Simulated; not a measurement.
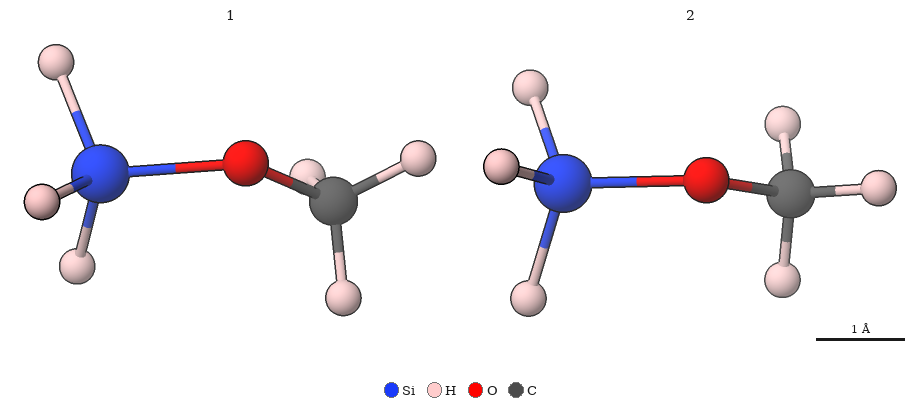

Two geometries of CH$_{6}$OSi, drawn at one scale. One is the start of a relaxation, the other its converged end. Style: ball-and-stick. Shown at a tilt.

Method: RKS PBE-D4/def2-mTZVP. Settings: no spin polarisation; force threshold 0.02 eV/Å; at most 40 steps.

### Which geometry has the lower energy?

Structure 2 is the relaxed one. The run prepares the start of a later molecular dynamics calculation, from a guessed geometry. The atom that moves furthest after the best rigid fit is an H atom (0.68 Å). Largest moves by element: H 0.68 Å, O 0.23 Å, Si 0.12 Å, C 0.09 Å. Some distances before and after: H–Si 1.459 → 1.503 Å, O–Si 1.679 → 1.669 Å, C–O 1.420 → 1.428 Å, C–H 1.110 → 1.105 Å. Bond angles that change, for instance: Si–O–C 125.0° → 120.3°, H–Si–O 109.5° → 106.0°, O–C–H 109.5° → 111.7°. Among other motions, groups turn about O–Si by about 35°. Over 8 accepted moves (10 points after the start) the energy falls by 12.1 kJ/mol. The largest force component goes from 0.88 to 0.0015 eV/Å. The line search rejected the trial steps at points 6, 9 of the run, counted from 0. The forces were under the threshold at step 7 (counted from 0), but the run went on from there.

Cost: the PBE-D4/def2-mTZVP relaxation behind this (9 atoms in its input) took 13 s (wall time) on one thread of Intel Xeon 6975P-C (Granite Rapids), with a peak memory of 0.16 GiB. Command: `dft run input.yaml --threads 1 --pin off --max-ram 2048MiB --backend cpu --events-out ev --progress --plain --runs-dir out`. The host was shared, so the time is rough. The program was a development build.
